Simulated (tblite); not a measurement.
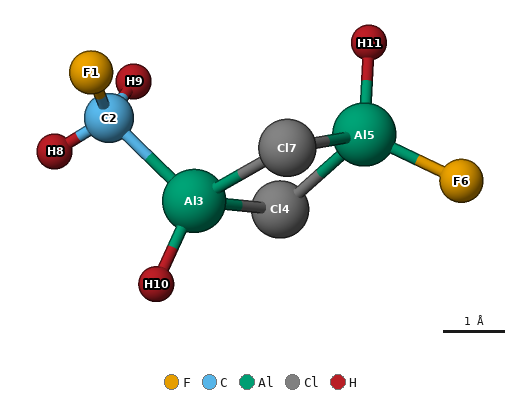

*The starting structure (ball-and-stick view, seen at a tilt; atoms are numbered from 1 in the order of the input). Sticks mark near contacts.*

Bond lengths as drawn: Al–C 2.01 Å, Al–Cl 2.18 to 2.20 Å, Al–F 1.79 Å, Al–H 1.59 Å, C–F 1.38 Å and C–H 1.09 to 1.10 Å.

## Run report: CH4Al2Cl2F2, geometry relaxation (part 1 of 4)

- system: CH4Al2Cl2F2
- method: GFN2-xTB geometry optimisation, gas phase (tblite 0.8.0)

It belongs to a series of runs on one base structure; here: H on C replaced by F.

## The input
```
{"job": {"kind": "relax", "xc": "GFN2-xTB", "basis": "xTB"}, "charge": 0, "multiplicity": 1}
F     -2.023100     1.558600     1.078700
C     -1.873200     0.773400    -0.051600
Al    -0.664100    -0.796200     0.308100
Cl     0.677600    -1.136600    -1.399300
Al     2.273500    -0.115200    -0.273800
F      3.760100    -1.110700    -0.143100
Cl     1.029600    -0.155900     1.529000
H     -2.855200     0.356200    -0.273800
H     -1.405200     1.316500    -0.884400
H     -1.473800    -2.072600     0.797000
H      2.559100     1.385200    -0.712800
```

The first line tells a small driver script what to run in tblite; the rest is the geometry in Å.

Run on 1 CPU thread, shared host.

Launch command:
```bash
OMP_NUM_THREADS=1 python <driver script> task.json out
```

## What the program printed
```
step      E/eV     max force
  0    -683.89696    2.468
  1    -684.12352    1.602
  2    -684.24994    1.923
  3    -684.30104    0.584
  4    -684.32532    0.480
  5    -684.36280    0.576
  6    -684.37614    0.497
  7    -684.41019    0.325
  8    -684.42264    0.335
  9    -684.44615    0.408
 10    -684.45941    0.413
 11    -684.47084    0.339
 12    -684.47731    0.235
 13    -684.48368    0.303
 14    -684.49132    0.301
 15    -684.49689    0.175
 16    -684.50036    0.170
 17    -684.50363    0.165
 18    -684.50738    0.193
 19    -684.51138    0.193
 20    -684.51455    0.142
 21    -684.51695    0.139
 22    -684.52011    0.218
 23    -684.52556    0.266
 24    -684.53306    0.323
 25    -684.54132    0.400
 26    -684.55185    0.401
 27    -684.56713    0.355
 28    -684.58479    0.470
 29    -684.57460    0.686
 30    -684.61562    0.332
 31    -684.62572    0.204
 32    -684.63804    0.274
 33    -684.64457    0.286
 34    -684.66665    0.299
 35    -684.67504    0.297
 36    -684.68366    0.283
 37    -684.69051    0.225
 38    -684.69691    0.198
 39    -684.70196    0.193
 40    -684.70593    0.220
 41    -684.71126    0.215
 42    -684.71946    0.258
 43    -684.72869    0.299
 44    -684.73594    0.240
 45    -684.74097    0.196
 46    -684.74430    0.209
 47    -684.74858    0.238
 48    -684.75364    0.280
 49    -684.75686    0.175
 50    -684.75869    0.123
 51    -684.76029    0.104
 52    -684.76215    0.131
 53    -684.76460    0.124
 54    -684.76680    0.122
 55    -684.76843    0.138
 56    -684.76968    0.083
 57    -684.77095    0.146
 58    -684.77222    0.108
 59    -684.77379    0.095
 60    -684.77509    0.120
 61    -684.77626    0.091
 62    -684.77717    0.082
 63    -684.77782    0.067
 64    -684.77843    0.070
 65    -684.77922    0.087
 66    -684.78023    0.080
 67    -684.78121    0.071
 68    -684.78196    0.070
 69    -684.78252    0.069
 70    -684.78315    0.087
 71    -684.78395    0.089
 72    -684.78473    0.088
 73    -684.78523    0.054
 74    -684.78548    0.034
 75    -684.78568    0.036
 76    -684.78591    0.049
 77    -684.78612    0.045
 78    -684.78629    0.033
 79    -684.78641    0.026
 80    -684.78647    0.025
 81    -684.78650    0.017
 82    -684.78653    0.012
 83    -684.78655    0.011
 84    -684.78656    0.010
 85    -684.78657    0.007
```

## Trajectory as extended XYZ (Å, eV, eV/Å), 71 of the 86 frames kept, from step=0 to step=85
```
11
Properties=species:S:1:pos:R:3:forces:R:3 step=0 energy=-683.89696
F    -2.0231    1.5586    1.0787    0.0010   0.5370  -0.0100
C    -1.8732    0.7734   -0.0516    0.9570  -1.4330   0.0680
Al   -0.6641   -0.7962    0.3081   -0.6990  -0.4260   0.5100
Cl    0.6776   -1.1366   -1.3993    0.0560   0.0050  -0.0640
Al    2.2735   -0.1152   -0.2738    2.3910  -0.6100   0.0240
F     3.7601   -1.1107   -0.1431   -2.0110   1.2240  -0.1600
Cl    1.0296   -0.1559    1.5290    0.0260  -0.0540   0.0680
H    -2.8552    0.3562   -0.2738   -0.2750   0.4780  -0.4100
H    -1.4052    1.3165   -0.8844   -0.7700   0.8460  -0.0150
H    -1.4738   -2.0726    0.7970    0.7250   0.2530  -0.1860
H     2.5591    1.3852   -0.7128   -0.4020  -0.8200   0.1760
11
Properties=species:S:1:pos:R:3:forces:R:3 step=1 energy=-684.12352
F    -2.0230    1.5662    1.0785    0.0860   0.1810  -0.3020
C    -1.8596    0.7530   -0.0507    0.4570  -0.6450   0.1050
Al   -0.6741   -0.8023    0.3153   -0.2910  -0.4390   0.4390
Cl    0.6784   -1.1365   -1.4002    0.0830   0.0610   0.0670
Al    2.3077   -0.1239   -0.2734    1.4800  -0.3220   0.0260
F     3.7314   -1.0932   -0.1454   -1.3640   0.8330  -0.1120
Cl    1.0300   -0.1567    1.5300    0.0400  -0.0810  -0.0530
H    -2.8592    0.3630   -0.2797   -0.0630   0.4480  -0.3260
H    -1.4162    1.3285   -0.8846   -0.7220   0.5940   0.1260
H    -1.4635   -2.0690    0.7944    0.6110   0.1210  -0.1260
H     2.5534    1.3735   -0.7102   -0.3180  -0.7510   0.1540
11
Properties=species:S:1:pos:R:3:forces:R:3 step=2 energy=-684.24994
F    -2.0196    1.5751    1.0664    0.1610  -0.1370  -0.3280
C    -1.8384    0.7229   -0.0463   -0.2780   0.4390  -0.1700
Al   -0.6878   -0.8211    0.3344    0.3880  -0.1950   0.1890
Cl    0.6819   -1.1341   -1.3977    0.1280   0.1180   0.2470
Al    2.3741   -0.1387   -0.2723   -1.5520   1.1300  -0.1110
F     3.6708   -1.0562   -0.1504    1.2170  -0.8960   0.1190
Cl    1.0317   -0.1601    1.5281    0.0790  -0.1200  -0.1790
H    -2.8625    0.3824   -0.2939    0.1890   0.2860  -0.1700
H    -1.4473    1.3549   -0.8797   -0.5100   0.1520   0.2720
H    -1.4368   -2.0634    0.7888    0.3210  -0.2750   0.0470
H     2.5395    1.3410   -0.7035   -0.1440  -0.5020   0.0850
11
Properties=species:S:1:pos:R:3:forces:R:3 step=4 energy=-684.32532
F    -2.0159    1.5732    1.0600    0.1100  -0.0030  -0.1210
C    -1.8428    0.7300   -0.0502   -0.0230   0.0550  -0.0800
Al   -0.6800   -0.8251    0.3390    0.1500  -0.0440   0.1190
Cl    0.6849   -1.1313   -1.3920    0.0900   0.0820   0.1590
Al    2.3484   -0.1205   -0.2738   -0.0880  -0.0710   0.0420
F     3.6891   -1.0703   -0.1484   -0.1070   0.0250   0.0040
Cl    1.0336   -0.1629    1.5245    0.0640  -0.0780  -0.0530
H    -2.8594    0.3895   -0.2987    0.0020   0.2130  -0.1820
H    -1.4599    1.3604   -0.8744   -0.3820   0.2860   0.0540
H    -1.4281   -2.0703    0.7900    0.3290  -0.2570   0.0470
H     2.5355    1.3300   -0.7019   -0.1450  -0.2080   0.0100
11
Properties=species:S:1:pos:R:3:forces:R:3 step=5 energy=-684.36280
F    -2.0067    1.5750    1.0460    0.0650   0.0130   0.1620
C    -1.8402    0.7278   -0.0562   -0.0240   0.0690  -0.1280
Al   -0.6713   -0.8361    0.3543    0.0460   0.2260  -0.0740
Cl    0.6927   -1.1245   -1.3793    0.0390   0.0240   0.0690
Al    2.3433   -0.1126   -0.2729   -0.0230  -0.5630   0.1200
F     3.6812   -1.0700   -0.1481   -0.1300   0.0520   0.0140
Cl    1.0388   -0.1699    1.5187    0.0620  -0.0320   0.1120
H    -2.8581    0.4113   -0.3158   -0.1180   0.0270  -0.0910
H    -1.4981    1.3870   -0.8662   -0.0910   0.2300  -0.1620
H    -1.3970   -2.0864    0.7914    0.2440  -0.3440   0.1020
H     2.5209    1.3009   -0.6979   -0.0690   0.2970  -0.1230
11
Properties=species:S:1:pos:R:3:forces:R:3 step=6 energy=-684.37614
F    -2.0029    1.5755    1.0439    0.0530  -0.0170   0.1960
C    -1.8401    0.7288   -0.0601   -0.0380   0.1000  -0.1340
Al   -0.6678   -0.8362    0.3580   -0.0270   0.2380  -0.0990
Cl    0.6957   -1.1220   -1.3743    0.0100  -0.0070   0.0220
Al    2.3400   -0.1176   -0.2709   -0.0230  -0.4880   0.0920
F     3.6781   -1.0699   -0.1476   -0.0680   0.0090   0.0240
Cl    1.0413   -0.1726    1.5185    0.0510  -0.0190   0.1690
H    -2.8592    0.4185   -0.3224   -0.1270  -0.0130  -0.0500
H    -1.5112    1.3984   -0.8659   -0.0170   0.2000  -0.1960
H    -1.3838   -2.0965    0.7933    0.2540  -0.2960   0.0920
H     2.5155    1.2963   -0.6985   -0.0680   0.2930  -0.1160
11
Properties=species:S:1:pos:R:3:forces:R:3 step=7 energy=-684.41019
F    -1.9894    1.5751    1.0429    0.0210  -0.1440   0.1870
C    -1.8426    0.7373   -0.0765   -0.0780   0.2020  -0.1400
Al   -0.6583   -0.8301    0.3661   -0.2550   0.1680  -0.1110
Cl    0.7047   -1.1151   -1.3589   -0.1100  -0.1220  -0.1420
Al    2.3262   -0.1431   -0.2631    0.0340   0.0150  -0.0380
F     3.6700   -1.0721   -0.1452    0.1340  -0.1310   0.0520
Cl    1.0504   -0.1813    1.5239   -0.0110   0.0120   0.3060
H    -2.8660    0.4398   -0.3432   -0.1080  -0.0850   0.0880
H    -1.5514    1.4387   -0.8707    0.1490   0.0830  -0.2050
H    -1.3346   -2.1355    0.8019    0.3160  -0.0350   0.0250
H     2.4963    1.2891   -0.7033   -0.0920   0.0360  -0.0210
11
Properties=species:S:1:pos:R:3:forces:R:3 step=8 energy=-684.42264
F    -1.9843    1.5723    1.0462    0.0130  -0.1800   0.1250
C    -1.8453    0.7445   -0.0847   -0.0830   0.1810  -0.1170
Al   -0.6588   -0.8243    0.3664   -0.2650   0.1200  -0.0860
Cl    0.7059   -1.1148   -1.3559   -0.1450  -0.1450  -0.1670
Al    2.3214   -0.1533   -0.2606    0.0810   0.1740  -0.0600
F     3.6697   -1.0751   -0.1434    0.1440  -0.1360   0.0530
Cl    1.0534   -0.1840    1.5311   -0.0480   0.0080   0.2810
H    -2.8702    0.4452   -0.3487   -0.0780  -0.0650   0.1180
H    -1.5621    1.4536   -0.8762    0.1550   0.0570  -0.1640
H    -1.3128   -2.1502    0.8056    0.3270   0.0740  -0.0040
H     2.4885    1.2888   -0.7058   -0.1010  -0.0880   0.0210
11
Properties=species:S:1:pos:R:3:forces:R:3 step=10 energy=-684.45941
F    -1.9683    1.5521    1.0614    0.0020  -0.1930  -0.0880
C    -1.8583    0.7750   -0.1159   -0.0370  -0.0220  -0.0340
Al   -0.6734   -0.7995    0.3626   -0.0220   0.0050  -0.0060
Cl    0.6999   -1.1227   -1.3562   -0.1390  -0.1020  -0.0690
Al    2.3146   -0.1752   -0.2555    0.0930   0.2500  -0.0050
F     3.6741   -1.0899   -0.1351    0.0220  -0.0380   0.0380
Cl    1.0579   -0.1925    1.5667   -0.1480  -0.0260  -0.0250
H    -2.8872    0.4595   -0.3577    0.0030   0.0690   0.1190
H    -1.5860    1.5023   -0.9009    0.0570  -0.0170   0.0560
H    -1.2262   -2.1878    0.8160    0.2480   0.3230  -0.0660
H     2.4584    1.2813   -0.7114   -0.0800  -0.2480   0.0800
11
Properties=species:S:1:pos:R:3:forces:R:3 step=11 energy=-684.47084
F    -1.9639    1.5402    1.0644    0.0120  -0.1360  -0.0740
C    -1.8629    0.7832   -0.1263    0.0020  -0.1050  -0.0270
Al   -0.6806   -0.7917    0.3609    0.1210   0.0310  -0.0260
Cl    0.6934   -1.1288   -1.3595   -0.0660  -0.0400   0.0200
Al    2.3174   -0.1737   -0.2546   -0.0040   0.0270   0.0540
F     3.6757   -1.0953   -0.1315   -0.0430   0.0150   0.0300
Cl    1.0547   -0.1954    1.5781   -0.1400  -0.0260  -0.1490
H    -2.8927    0.4650   -0.3562   -0.0140   0.0950   0.0670
H    -1.5900    1.5161   -0.9075    0.0100  -0.0370   0.1100
H    -1.1928   -2.1884    0.8169    0.1670   0.2910  -0.0470
H     2.4470    1.2717   -0.7106   -0.0450  -0.1160   0.0420
11
Properties=species:S:1:pos:R:3:forces:R:3 step=12 energy=-684.47731
F    -1.9613    1.5313    1.0642    0.0270  -0.0910  -0.0180
C    -1.8648    0.7849   -0.1321    0.0180  -0.1270  -0.0230
Al   -0.6824   -0.7875    0.3598    0.1780   0.0810  -0.0660
Cl    0.6886   -1.1329   -1.3611   -0.0080  -0.0040   0.0570
Al    2.3195   -0.1714   -0.2534   -0.0810  -0.1510   0.0860
F     3.6755   -1.0977   -0.1290   -0.0630   0.0350   0.0290
Cl    1.0502   -0.1975    1.5811   -0.1090  -0.0110  -0.1800
H    -2.8959    0.4699   -0.3541   -0.0410   0.0810   0.0210
H    -1.5921    1.5227   -0.9087   -0.0030  -0.0430   0.1070
H    -1.1716   -2.1823    0.8163    0.1020   0.2110  -0.0150
H     2.4399    1.2633   -0.7090   -0.0200   0.0190   0.0030
11
Properties=species:S:1:pos:R:3:forces:R:3 step=13 energy=-684.48368
F    -1.9579    1.5209    1.0638    0.0500  -0.0590   0.0440
C    -1.8664    0.7842   -0.1386    0.0110  -0.1150  -0.0050
Al   -0.6807   -0.7817    0.3576    0.1810   0.1230  -0.1070
Cl    0.6841   -1.1368   -1.3612    0.0450   0.0160   0.0550
Al    2.3193   -0.1724   -0.2504   -0.1400  -0.2530   0.0900
F     3.6741   -1.0996   -0.1259   -0.0580   0.0340   0.0320
Cl    1.0439   -0.1998    1.5807   -0.0570   0.0190  -0.1590
H    -2.9000    0.4767   -0.3523   -0.0640   0.0500  -0.0260
H    -1.5952    1.5290   -0.9077   -0.0030  -0.0420   0.0790
H    -1.1482   -2.1733    0.8155    0.0370   0.1170   0.0210
H     2.4323    1.2553   -0.7075   -0.0020   0.1100  -0.0220
11
Properties=species:S:1:pos:R:3:forces:R:3 step=15 energy=-684.49689
F    -1.9456    1.4924    1.0672    0.1010  -0.0500   0.1090
C    -1.8720    0.7801   -0.1545   -0.0520  -0.0170   0.0490
Al   -0.6676   -0.7595    0.3450    0.0250   0.0760  -0.1270
Cl    0.6772   -1.1452   -1.3595    0.1270   0.0040  -0.0590
Al    2.3082   -0.1895   -0.2390   -0.1180  -0.1290  -0.0060
F     3.6698   -1.1040   -0.1164   -0.0330   0.0110   0.0410
Cl    1.0284   -0.2032    1.5741    0.0840   0.1130   0.0020
H    -2.9136    0.4948   -0.3508   -0.0590  -0.0110  -0.0950
H    -1.6030    1.5435   -0.9032   -0.0050  -0.0230   0.0150
H    -1.0898   -2.1501    0.8166   -0.0710  -0.0100   0.0630
H     2.4134    1.2434   -0.7056    0.0010   0.0350   0.0080
11
Properties=species:S:1:pos:R:3:forces:R:3 step=16 energy=-684.50036
F    -1.9405    1.4840    1.0708    0.0990  -0.0650   0.0880
C    -1.8748    0.7784   -0.1568   -0.0620   0.0140   0.0440
Al   -0.6627   -0.7516    0.3381   -0.0330   0.0070  -0.0840
Cl    0.6784   -1.1472   -1.3604    0.1170  -0.0160  -0.1060
Al    2.3018   -0.1977   -0.2360   -0.0430  -0.0070  -0.0450
F     3.6683   -1.1048   -0.1130   -0.0350   0.0060   0.0410
Cl    1.0261   -0.2011    1.5715    0.0980   0.1290   0.0510
H    -2.9182    0.4984   -0.3520   -0.0410  -0.0080  -0.0860
H    -1.6036    1.5449   -0.9014   -0.0160  -0.0080   0.0110
H    -1.0789   -2.1434    0.8183   -0.0730   0.0040   0.0510
H     2.4097    1.2428   -0.7051   -0.0100  -0.0580   0.0340
11
Properties=species:S:1:pos:R:3:forces:R:3 step=17 energy=-684.50363
F    -1.9346    1.4759    1.0758    0.0830  -0.0820   0.0530
C    -1.8783    0.7768   -0.1571   -0.0550   0.0300   0.0180
Al   -0.6591   -0.7452    0.3302   -0.0560  -0.0560  -0.0250
Cl    0.6820   -1.1491   -1.3637    0.0860  -0.0350  -0.1320
Al    2.2956   -0.2046   -0.2345    0.0330   0.0950  -0.0630
F     3.6664   -1.1049   -0.1095   -0.0340  -0.0010   0.0390
Cl    1.0261   -0.1962    1.5698    0.0800   0.1270   0.0690
H    -2.9227    0.5004   -0.3544   -0.0220   0.0090  -0.0570
H    -1.6032    1.5443   -0.8992   -0.0320   0.0120   0.0170
H    -1.0740   -2.1369    0.8207   -0.0640   0.0260   0.0330
H     2.4073    1.2421   -0.7041   -0.0200  -0.1250   0.0490
11
Properties=species:S:1:pos:R:3:forces:R:3 step=18 energy=-684.50738
F    -1.9259    1.4646    1.0828    0.0550  -0.1030   0.0100
C    -1.8834    0.7753   -0.1574   -0.0320   0.0330  -0.0250
Al   -0.6558   -0.7386    0.3205   -0.0450  -0.1020   0.0400
Cl    0.6878   -1.1522   -1.3702    0.0400  -0.0480  -0.1320
Al    2.2893   -0.2110   -0.2339    0.0950   0.1580  -0.0560
F     3.6632   -1.1051   -0.1045   -0.0220  -0.0140   0.0360
Cl    1.0275   -0.1879    1.5690    0.0370   0.1110   0.0560
H    -2.9286    0.5033   -0.3583   -0.0040   0.0340  -0.0120
H    -1.6036    1.5442   -0.8963   -0.0460   0.0360   0.0280
H    -1.0689   -2.1284    0.8241   -0.0540   0.0370   0.0140
H     2.4038    1.2386   -0.7018   -0.0230  -0.1430   0.0430
11
Properties=species:S:1:pos:R:3:forces:R:3 step=19 energy=-684.51138
F    -1.9143    1.4488    1.0909    0.0220  -0.1230  -0.0320
C    -1.8896    0.7738   -0.1590    0.0040   0.0200  -0.0680
Al   -0.6528   -0.7325    0.3103   -0.0100  -0.1090   0.0870
Cl    0.6951   -1.1569   -1.3800   -0.0080  -0.0480  -0.0980
Al    2.2840   -0.2158   -0.2339    0.1170   0.1510  -0.0270
F     3.6587   -1.1058   -0.0977    0.0010  -0.0320   0.0330
Cl    1.0294   -0.1766    1.5693   -0.0150   0.0850   0.0170
H    -2.9360    0.5084   -0.3633    0.0100   0.0550   0.0410
H    -1.6062    1.5463   -0.8923   -0.0530   0.0650   0.0340
H    -1.0611   -2.1179    0.8283   -0.0550   0.0250   0.0030
H     2.3983    1.2308   -0.6984   -0.0140  -0.0880   0.0110
11
Properties=species:S:1:pos:R:3:forces:R:3 step=21 energy=-684.51695
F    -1.8959    1.4185    1.1001    0.0000  -0.1340  -0.0370
C    -1.8972    0.7722   -0.1672    0.0540  -0.0290  -0.0890
Al   -0.6487   -0.7278    0.3008    0.0360  -0.0170   0.0600
Cl    0.7042   -1.1658   -1.3967   -0.0340  -0.0130   0.0180
Al    2.2818   -0.2170   -0.2340    0.0440  -0.0190   0.0280
F     3.6522   -1.1091   -0.0860    0.0370  -0.0500   0.0310
Cl    1.0303   -0.1576    1.5702   -0.0610   0.0470  -0.0560
H    -2.9470    0.5209   -0.3687    0.0090   0.0460   0.0810
H    -1.6158    1.5571   -0.8855   -0.0320   0.0950   0.0180
H    -1.0460   -2.1037    0.8348   -0.0770  -0.0420   0.0150
H     2.3875    1.2151   -0.6938    0.0240   0.1150  -0.0690
11
Properties=species:S:1:pos:R:3:forces:R:3 step=22 energy=-684.52011
F    -1.8864    1.3983    1.1031    0.0140  -0.1320  -0.0120
C    -1.8995    0.7712   -0.1750    0.0620  -0.0450  -0.0750
Al   -0.6459   -0.7264    0.2989    0.0270   0.0430   0.0130
Cl    0.7074   -1.1710   -1.4048   -0.0240   0.0130   0.0890
Al    2.2828   -0.2172   -0.2332   -0.0080  -0.1010   0.0320
F     3.6501   -1.1128   -0.0789    0.0410  -0.0470   0.0310
Cl    1.0288   -0.1468    1.5697   -0.0600   0.0340  -0.0790
H    -2.9523    0.5295   -0.3689    0.0060   0.0200   0.0690
H    -1.6229    1.5672   -0.8818   -0.0150   0.0950   0.0060
H    -1.0387   -2.0986    0.8385   -0.0880  -0.0680   0.0240
H     2.3820    1.2094   -0.6936    0.0450   0.1890  -0.0980
11
Properties=species:S:1:pos:R:3:forces:R:3 step=23 energy=-684.52556
F    -1.8691    1.3596    1.1086    0.0480  -0.1370   0.0130
C    -1.9025    0.7685   -0.1901    0.0530  -0.0400  -0.0430
Al   -0.6402   -0.7231    0.2952   -0.0190   0.1110  -0.0530
Cl    0.7128   -1.1799   -1.4174   -0.0060   0.0500   0.1940
Al    2.2841   -0.2196   -0.2315   -0.0630  -0.1600   0.0120
F     3.6474   -1.1203   -0.0657    0.0320  -0.0300   0.0300
Cl    1.0250   -0.1264    1.5668   -0.0470   0.0120  -0.0990
H    -2.9614    0.5445   -0.3677    0.0150  -0.0280   0.0350
H    -1.6349    1.5859   -0.8747    0.0060   0.0760   0.0020
H    -1.0295   -2.0904    0.8457   -0.0940  -0.0810   0.0280
H     2.3738    1.2038   -0.6952    0.0730   0.2260  -0.1190
11
Properties=species:S:1:pos:R:3:forces:R:3 step=24 energy=-684.53306
F    -1.8430    1.2991    1.1170    0.0980  -0.1600   0.0060
C    -1.9061    0.7633   -0.2120    0.0150   0.0150   0.0040
Al   -0.6318   -0.7171    0.2883   -0.1080   0.1620  -0.1070
Cl    0.7211   -1.1922   -1.4333    0.0110   0.0890   0.3100
Al    2.2853   -0.2249   -0.2293   -0.0900  -0.1430  -0.0350
F     3.6444   -1.1316   -0.0455    0.0000   0.0050   0.0220
Cl    1.0183   -0.0942    1.5593   -0.0170  -0.0200  -0.1070
H    -2.9738    0.5647   -0.3642    0.0490  -0.0870  -0.0160
H    -1.6502    1.6121   -0.8632    0.0230   0.0290   0.0250
H    -1.0239   -2.0777    0.8567   -0.0810  -0.0620   0.0150
H     2.3652    1.2012   -0.6998    0.1020   0.1730  -0.1180
11
Properties=species:S:1:pos:R:3:forces:R:3 step=25 energy=-684.54132
F    -1.8164    1.2344    1.1243    0.1400  -0.1730   0.0000
C    -1.9082    0.7571   -0.2324   -0.0360   0.0750   0.0370
Al   -0.6251   -0.7112    0.2806   -0.2100   0.1670  -0.1210
Cl    0.7297   -1.2028   -1.4444    0.0180   0.1090   0.3840
Al    2.2870   -0.2298   -0.2288   -0.0720  -0.0500  -0.0870
F     3.6424   -1.1427   -0.0250   -0.0510   0.0500   0.0090
Cl    1.0107   -0.0595    1.5472    0.0250  -0.0560  -0.0940
H    -2.9832    0.5813   -0.3582    0.0790  -0.1360  -0.0760
H    -1.6619    1.6350   -0.8491    0.0310  -0.0100   0.0520
H    -1.0321   -2.0641    0.8675   -0.0440  -0.0130  -0.0120
H     2.3626    1.2049   -0.7075    0.1200   0.0360  -0.0920
```

Time and hardware: the GFN2-xTB geometry optimisation behind this (11 atoms in its input) took 1.2 s of wall time on one thread of Arm Neoverse N1, with a peak memory of 0.18 GiB. The machine was shared with other jobs, which can slow a run.
